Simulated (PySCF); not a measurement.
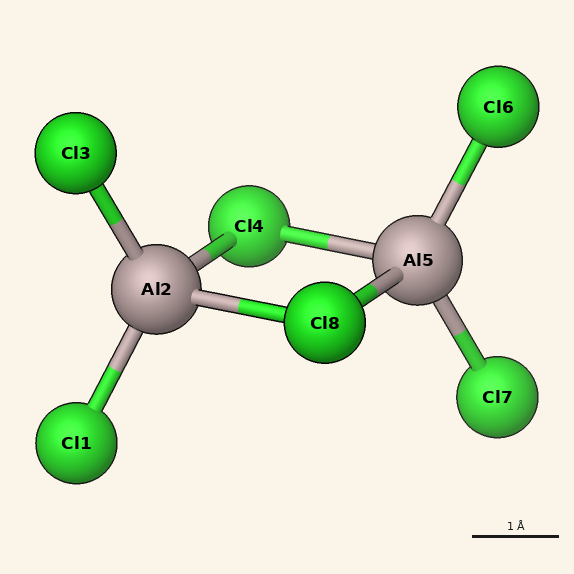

The view is orthographic, and the bar gives the scale. Computed geometry: PBE0-D3(BJ)/def2-SVP optimisation. No frequency run is at hand to confirm it as a minimum.

Write Cartesian coordinates in Å in the frame of the picture: x to the right, y up, z towards the viewer, origin at the mean of the atomic positions.

```xyz
8
Al2Cl6
Cl  -2.48  -1.98  -0.02
Al  -1.54  -0.17   0.40
Cl  -2.49   1.43   1.33
Cl  -0.45   0.57  -1.45
Al   1.54   0.17  -0.40
Cl   2.49   1.98   0.01
Cl   2.48  -1.44  -1.33
Cl   0.45  -0.56   1.46
```

Time and hardware: the PBE0-D3(BJ)/def2-SVP geometry optimisation behind this (8 atoms in its input) took 1.7 min on one thread (processor not recorded).
